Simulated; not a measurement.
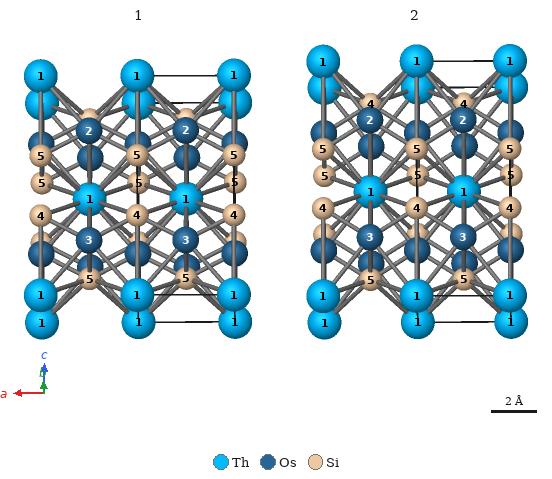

Two geometries of crystalline ThSi2Os2 (built on the ThCr2Si2 type) (coarse preliminary run), drawn at one scale. One is the start of a relaxation, the other its converged end. The picture is a ball-and-stick view of the conventional cell (2 times the calculation's cell), repeated 2 × 1 × 1 with one cell outlined, seen from a free direction. Lengths and directions refer to the drawn axes.

Level of theory: DFT PBEsol, scalar-relativistic, plane waves, PAW. Set-up: plane-wave cutoff 420 eV; k-point mesh 6 × 6 × 6; occupations gaussian; smearing width 0.05 eV; no spin polarisation; cell relaxed at fixed volume; force threshold 0.04 eV/Å; at most 40 steps.

Which one is relaxed?

Answer. Structure 1 is the relaxed one. The largest moves relative to the cell, 0.11 Å, are those of Si4 and Si5. Si4 goes along −c. Th and Os stay in place. The drawn cell changes at constant volume: a = b 4.161 → 4.306 Å (+3.5 %), c 10.897 → 10.178 Å (−6.6 %). Some distances before and after: Th1–Si4 4.076 → 3.696 Å, Th1–Si4 (another image) 3.247 → 3.348 Å, Th1–Os2 3.428 → 3.333 Å, Os2–Si4 2.481 → 2.442 Å. The space group stays I4/mmm (No. 139). Over 3 accepted moves (4 points after the start) the energy falls by 0.401 eV per cell of the calculation. The largest force component goes from 1.2 to 0.0066 eV/Å. The pressure goes from −16.78 to −14.99 GPa. The SCF was repeated once at an unchanged geometry on a basis and grid sized afresh for the cell, which shifted the energy by 0.3 meV per cell of the calculation at most. The run took 4.1 s on 8 threads of Arm Neoverse V2, on a shared host, peak memory 0.57 GiB.
